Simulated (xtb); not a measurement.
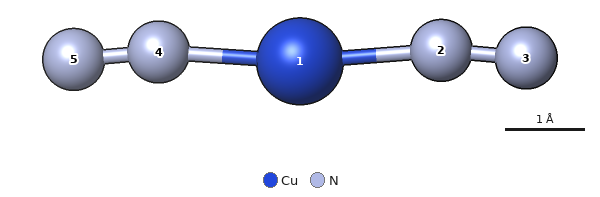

The structure (ball-and-stick view, seen on its broad side; atoms are numbered from 1 in the order of the input). Sticks mark near contacts. Bond lengths as drawn: Cu–N 1.82 Å and N–N 1.09 Å.

# CuN$_{4}$ (charge +1): calculation of the molecule and its ions

- system: CuN$_{4}$, charge +1, SMILES N#[N]->[Cu+]<-[N]#N
- method: GFN2-xTB, ALPB solvent dioxane (xtb 6.7.1 later snapshot)

The geometry was optimised with GFN2-xTB/ALPB(dioxane).

### Input (geom.xyz)
```
5
[Cu(N2)2]+
Cu    -0.06350200    -0.01602000     0.00048100
N      0.06462700     0.03185700     1.81370500
N     -0.02946900     0.00267800     2.90331600
N      0.05681700     0.01010100    -1.81379200
N     -0.02846400    -0.02861500    -2.90371100
```

### File xtb.inp
```
$chrg 1
$spin 0
$end
```

Run on 1 thread of Arm Neoverse N1, 54 GiB of memory available, shared host.

Run as:
```bash
xtb geom.xyz --alpb dioxane --gfn2 --input xtb.inp --vipea > xtb.out 2> xtb.err
```

### The program's output
```
* xtb version 6.7.1
   ID    Z sym.   atoms
    1   29 Cu     1
    2    7 N      2-5

           -------------------------------------------------
          |                Calculation Setup                |
           -------------------------------------------------

          program call               : xtb geom.xyz --alpb dioxane --gfn2 --input xtb.inp --vipea
          coordinate file            : geom.xyz
          omp threads                :                     1

           -------------------------------------------------
          |                 G F N 2 - x T B                 |
           -------------------------------------------------

      * Hamiltonian:
        H0-scaling (s, p, d)           1.850000    2.230000    2.230000
        zeta-weighting                 0.500000
      * Dispersion:
        s8                             2.700000
        a1                             0.520000
        a2                             5.000000
        s9                             5.000000
      * Repulsion:
        kExp                           1.500000    1.000000
        rExp                           1.000000
      * Coulomb:
        alpha                          2.000000
        third order                    shell-resolved
        anisotropic                    true
        a3                             3.000000
        a5                             4.000000
        cn-shift                       1.200000
        cn-exp                         4.000000
        max-rad                        5.000000

      * Solvation model:               ALPB
        Solvent                        dioxane
        Parameter file                 internal GFN2-xTB/ALPB
        Dielectric constant                2.2099E+00
        Reference state                gsolv [1 M gas/solution]
        Free energy shift                  2.7711E-03 Eh       1.7389E+00 kcal/mol
        Temperature                        2.9815E+02 K
        Density                            1.0300E+00 kg/L
        Solvent mass                       8.8110E+01 g/mol
        Interaction kernel             P16
        Born radius scaling (c1)           1.0859E+00
        Born radii integrator          GBOBC
        Born offset                        0.0000E+00 a0       0.0000E+00 AA
        H-bond correction              true
        Ion screening                  false
        Surface tension                    1.0000E-05 Eh       1.5569E+01 dyn/cm
        Grid points                               230 per atom

          ...................................................
          :                      SETUP                      :
          :.................................................:
          :  # basis functions                  26          :
          :  # atomic orbitals                  25          :
          :  # shells                           11          :
          :  # electrons                        30          :
          :  max. iterations                   250          :
          :  Hamiltonian                  GFN2-xTB          :
          :  restarted?                      false          :
          :  GBSA solvation                   true          :
          :  PC potential                    false          :
          :  electronic temp.          300.0000000     K    :
          :  accuracy                    1.0000000          :
          :  -> integral cutoff          0.2500000E+02      :
          :  -> integral neglect         0.1000000E-07      :
          :  -> SCF convergence          0.1000000E-05 Eh   :
          :  -> wf. convergence          0.1000000E-03 e    :
          :  Broyden damping             0.4000000          :
          :  net charge                          1          :
          :  unpaired electrons                  0          :
          ...................................................

 iter      E             dE          RMSdq      gap      omega  full diag
   1    -15.2571539 -0.152572E+02  0.114E+01    5.27       0.0  T
   2    -15.2764223 -0.192684E-01  0.621E+00    3.69       1.0  T
   3    -15.2768240 -0.401698E-03  0.175E+00    1.63       1.0  T
   4    -15.2843957 -0.757165E-02  0.102E+00    2.03       1.0  T
   5    -15.2849560 -0.560378E-03  0.642E-01    2.17       1.0  T
   6    -15.2845255  0.430592E-03  0.450E-01    2.00       1.0  T
   7    -15.2849059 -0.380427E-03  0.247E-01    2.08       1.0  T
   8    -15.2850428 -0.136869E-03  0.563E-02    2.16       1.0  T
   9    -15.2850496 -0.684849E-05  0.144E-02    2.17       3.1  T
  10    -15.2850500 -0.445539E-06  0.431E-03    2.18      10.4  T
  11    -15.2850501 -0.407099E-07  0.913E-04    2.18      49.0  T
  12    -15.2850501 -0.146859E-08  0.397E-04    2.18     112.6  T

   *** convergence criteria satisfied after 12 iterations ***

         #    Occupation            Energy/Eh            Energy/eV
      -------------------------------------------------------------
         1        2.0000           -0.8414253             -22.8963
       ...           ...                  ...                  ...
         9        2.0000           -0.5998843             -16.3237
        10        2.0000           -0.5844216             -15.9029
        11        2.0000           -0.5290103             -14.3951
        12        2.0000           -0.5281080             -14.3705
        13        2.0000           -0.5099070             -13.8753
        14        2.0000           -0.5098936             -13.8749
        15        2.0000           -0.5045780             -13.7303 (HOMO)
        16                         -0.4244507             -11.5499 (LUMO)
        17                         -0.4229758             -11.5098
        18                         -0.4063101             -11.0563
        19                         -0.4048963             -11.0178
        20                         -0.1218296              -3.3152
       ...                                ...                  ...
        25                          0.8617988              23.4507
      -------------------------------------------------------------
                  HL-Gap            0.0801273 Eh            2.1804 eV
             Fermi-level           -0.4645144 Eh          -12.6401 eV

 SCC (total)                   0 d,  0 h,  0 min,  0.005 sec
 SCC setup                      ...        0 min,  0.000 sec (  4.156%)
 Dispersion                     ...        0 min,  0.000 sec (  0.776%)
 classical contributions        ...        0 min,  0.000 sec (  0.128%)
 integral evaluation            ...        0 min,  0.001 sec ( 13.287%)
 iterations                     ...        0 min,  0.003 sec ( 58.461%)
 molecular gradient             ...        0 min,  0.001 sec ( 21.303%)
 printout                       ...        0 min,  0.000 sec (  1.593%)

         :::::::::::::::::::::::::::::::::::::::::::::::::::::
         ::                     SUMMARY                     ::
         :::::::::::::::::::::::::::::::::::::::::::::::::::::
         :: total energy             -15.098373675596 Eh    ::
         :: w/o Gsasa/hb/shift       -15.090053880022 Eh    ::
         :: gradient norm              0.000437494340 Eh/a0 ::
         :: HOMO-LUMO gap              2.180373551847 eV    ::
         ::.................................................::
         :: SCC energy               -15.285052625943 Eh    ::
         :: -> isotropic ES            0.132205129160 Eh    ::
         :: -> anisotropic ES         -0.013564685813 Eh    ::
         :: -> anisotropic XC          0.046002425744 Eh    ::
         :: -> dispersion             -0.002155050928 Eh    ::
         :: -> Gsolv                  -0.066622456924 Eh    ::
         ::    -> Gelec               -0.058302661350 Eh    ::
         ::    -> Gsasa               -0.011090903552 Eh    ::
         ::    -> Ghb                  0.000000000000 Eh    ::
         ::    -> Gshift               0.002771107977 Eh    ::
         :: repulsion energy           0.186678950347 Eh    ::
         :: add. restraining           0.000000000000 Eh    ::
         :: total charge               1.000000000000 e     ::
         :::::::::::::::::::::::::::::::::::::::::::::::::::::

           -------------------------------------------------
          |        vertical delta SCC IP calculation        |
           -------------------------------------------------

 iter      E             dE          RMSdq      gap      omega  full diag
   1    -14.6373207 -0.146373E+02  0.418E+00    2.18       0.0  T
   2    -14.6768553 -0.395346E-01  0.339E+00    3.84       1.0  T
   3    -14.6897632 -0.129080E-01  0.221E+00    3.56       1.0  T
   4    -14.6886329  0.113031E-02  0.151E+00    3.73       1.0  T
   5    -14.6908494 -0.221645E-02  0.327E-01    3.53       1.0  T
   6    -14.6909119 -0.625330E-04  0.277E-01    3.54       1.0  T
   7    -14.6909274 -0.155043E-04  0.246E-01    3.54       1.0  T
   8    -14.6909122  0.152607E-04  0.250E-01    3.53       1.0  T
   9    -14.6908881  0.240825E-04  0.247E-01    3.53       1.0  T
  10    -14.6908711  0.169542E-04  0.150E-01    3.55       1.0  T
  11    -14.6908539  0.172584E-04  0.131E-01    3.55       1.0  T
  12    -14.6910416 -0.187731E-03  0.162E-01    3.55       1.0  T
  13    -14.6895322  0.150943E-02  0.117E+00    3.42       1.0  T
  14    -14.6905536 -0.102144E-02  0.622E-01    3.48       1.0  T
  15    -14.6908641 -0.310503E-03  0.160E-01    3.57       1.0  T
  16    -14.6910236 -0.159535E-03  0.172E-01    3.56       1.0  T
  17    -14.6910556 -0.319613E-04  0.122E-01    3.55       1.0  T
  18    -14.6910571 -0.152643E-05  0.997E-02    3.55       1.0  T
  19    -14.6910584 -0.126922E-05  0.889E-02    3.55       1.0  T
  20    -14.6910620 -0.361210E-05  0.650E-02    3.55       1.0  T
  21    -14.6910666 -0.453609E-05  0.352E-02    3.55       1.3  T
  22    -14.6910682 -0.167514E-05  0.108E-02    3.55       4.1  T
  23    -14.6910684 -0.214520E-06  0.278E-03    3.56      16.1  T
  24    -14.6910684  0.248457E-08  0.206E-03    3.56      21.7  T
  25    -14.6910684 -0.334951E-08  0.281E-03    3.56      15.9  T
  26    -14.6910684  0.150650E-07  0.299E-03    3.56      15.0  T
  27    -14.6910684 -0.183884E-07  0.118E-03    3.56      37.9  T
  28    -14.6910684 -0.110119E-08  0.112E-04    3.56     398.0  T
  29    -14.6910684 -0.445404E-10  0.258E-05    3.56    1734.5  T
     SCC iter.                  ...        0 min,  0.006 sec
     gradient                   ...        0 min,  0.001 sec
------------------------------------------------------------------------
empirical IP shift (eV):    4.8455
delta SCC IP (eV):   11.3176
------------------------------------------------------------------------
           -------------------------------------------------
          |        vertical delta SCC EA calculation        |
           -------------------------------------------------

 iter      E             dE          RMSdq      gap      omega  full diag
   1    -15.6332905 -0.156333E+02  0.535E+00    0.01       0.0  T
   2    -15.6408504 -0.755989E-02  0.348E+00    0.00       1.0  T
   3    -15.6428784 -0.202794E-02  0.121E+00    0.01       1.0  T
   4    -15.6435482 -0.669837E-03  0.639E-01    0.01       1.0  T
   5    -15.6407969  0.275131E-02  0.906E-01    0.01       1.0  T
   6    -15.6445767 -0.377981E-02  0.176E-01    0.01       1.0  T
   7    -15.6445781 -0.142777E-05  0.170E-01    0.01       1.0  T
   8    -15.6446032 -0.250510E-04  0.846E-02    0.01       1.0  T
   9    -15.6446149 -0.117440E-04  0.329E-02    0.01       1.4  T
  10    -15.6446159 -0.101654E-05  0.153E-02    0.01       2.9  T
  11    -15.6446163 -0.363655E-06  0.238E-03    0.01      18.8  T
  12    -15.6446163 -0.675074E-08  0.280E-04    0.01     159.6  T
  13    -15.6446163  0.281108E-10  0.210E-04    0.01     213.3  T
     SCC iter.                  ...        0 min,  0.002 sec
     gradient                   ...        0 min,  0.001 sec
------------------------------------------------------------------------
empirical EA shift (eV):    4.8455
delta SCC EA (eV):    4.9388
------------------------------------------------------------------------
           -------------------------------------------------
          |                Property Printout                |
           -------------------------------------------------

    * Orbital Energies and Occupations

         #    Occupation            Energy/Eh            Energy/eV
      -------------------------------------------------------------
         1        2.0000           -0.7205411             -19.6069
       ...           ...                  ...                  ...
         4        2.0000           -0.5753028             -15.6548
         5        2.0000           -0.5667180             -15.4212
         6        2.0000           -0.5660679             -15.4035
         7        2.0000           -0.5659352             -15.3999
         8        2.0000           -0.5652872             -15.3822
         9        2.0000           -0.4773680             -12.9898
        10        2.0000           -0.4616382             -12.5618
        11        2.0000           -0.4044576             -11.0059
        12        2.0000           -0.4035817             -10.9820
        13        2.0000           -0.3846482             -10.4668
        14        2.0000           -0.3846209             -10.4661
        15        2.0000           -0.3842792             -10.4568
        16        0.5423           -0.2934744              -7.9858 (HOMO)
        17        0.4577           -0.2931524              -7.9771 (LUMO)
        18                         -0.2733315              -7.4377
        19                         -0.2709796              -7.3737
        20                         -0.0408140              -1.1106
        21                         -0.0378883              -1.0310
        22                          0.0665993               1.8123
        23                          0.3108212               8.4579
        24                          0.9025835              24.5605
        25                          0.9862676              26.8377
      -------------------------------------------------------------
                  HL-Gap            0.0003220 Eh            0.0088 eV
             Fermi-level           -0.3160951 Eh           -8.6014 eV

     #   Z          covCN         q      C6AA      α(0)
     1  29          1.626     0.110   147.606    27.665
     2   7          1.792     0.031    21.370     6.847
     3   7          0.983    -0.086    22.559     6.832
     4   7          1.792     0.031    21.366     6.847
     5   7          0.983    -0.086    22.555     6.831

 Mol. C6AA /au·bohr⁶  :        923.553998
 Mol. C8AA /au·bohr⁸  :      37897.027511
 Mol. α(0) /au        :         55.022034

Wiberg/Mayer (AO) data.
largest (>0.10) Wiberg bond orders for each atom

 ---------------------------------------------------------------------------
     #   Z sym  total        # sym  WBO       # sym  WBO       # sym  WBO
 ---------------------------------------------------------------------------
     1  29      1.970 --     2      0.839     4      0.839     3      0.146
                             5      0.146
     2   7      3.424 --     3      2.485     1      0.839
     3   7      2.677 --     2      2.485     1      0.146
     4   7      3.425 --     5      2.485     1      0.839
     5   7      2.677 --     4      2.485     1      0.146
 ---------------------------------------------------------------------------

Topologies differ in total number of bonds
Writing topology from bond orders to xtbtopo.mol

molecular dipole:
                 x           y           z       tot (Debye)
 q only:        0.003       0.003      -0.002
   full:       -0.076      -0.019      -0.001       0.199
molecular quadrupole (traceless):
                xx          xy          yy          xz          yz          zz
 q only:        2.224       0.001       2.222       0.004      -0.035      -4.446
  q+dip:        3.883       0.012       3.844       0.011      -0.060      -7.727
   full:        5.778       0.028       5.688       0.013      -0.090     -11.466

           -------------------------------------------------
          | TOTAL ENERGY              -15.457939893583 Eh   |
          | GRADIENT NORM               0.249011565499 Eh/α |
          | HOMO-LUMO GAP               0.008760968383 eV   |
           -------------------------------------------------

------------------------------------------------------------------------
------------------------------------------------------------------------
 total:
 *  cpu-time:     0 d,  0 h,  0 min,  0.027 sec
 * ratio c/w:     0.999 speedup
 SCF:
 *  cpu-time:     0 d,  0 h,  0 min,  0.017 sec
 * ratio c/w:     0.999 speedup
```

### Standard error
```
normal termination of xtb
```

### Key numbers

- outcome: converged
- electrons treated: 30
- total energy: −15.098374 hartree
- dispersion energy: −0.002155 hartree
- solvation energy: −0.066622 hartree
- basis functions: 26
- peak memory: 0.077 GiB
